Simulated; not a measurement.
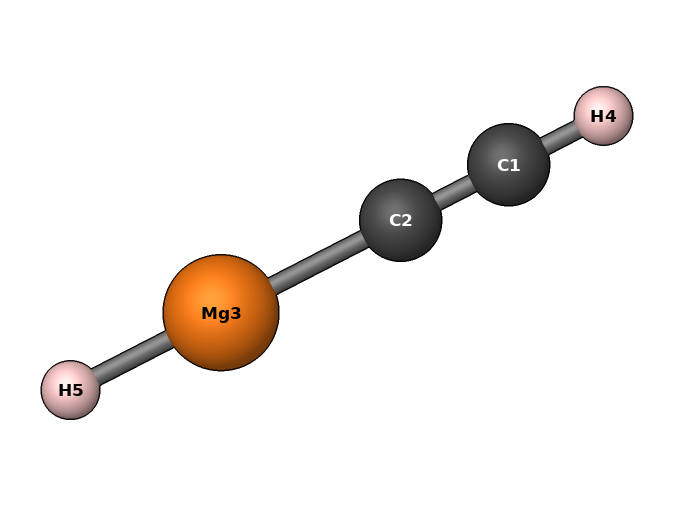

The questions are on Mulliken charges. Computed geometry: PBE0-D4/def2-TZVP optimisation. No frequency run is at hand to confirm it as a minimum. Method: RKS PBE0-D4/def2-TZVP.

> Which atom carries the highest charge (most positive or least negative)?

Mg3 (0.53 e).

> And the lowest?

C1 (−0.36 e).

List the Mulliken charges.

```csv
atom,value (e)
C1,−0.36
C2,−0.23
Mg3,0.53
H4,0.16
H5,−0.11
```

Mulliken values depend strongly on the basis set and can even reverse the polarity of a bond.

Timing: the PBE0-D4/def2-TZVP run behind this (5 atoms in its input) took 5.5 s of wall time on 2 threads of Arm Neoverse V2. The host was shared, and the program was a development build.
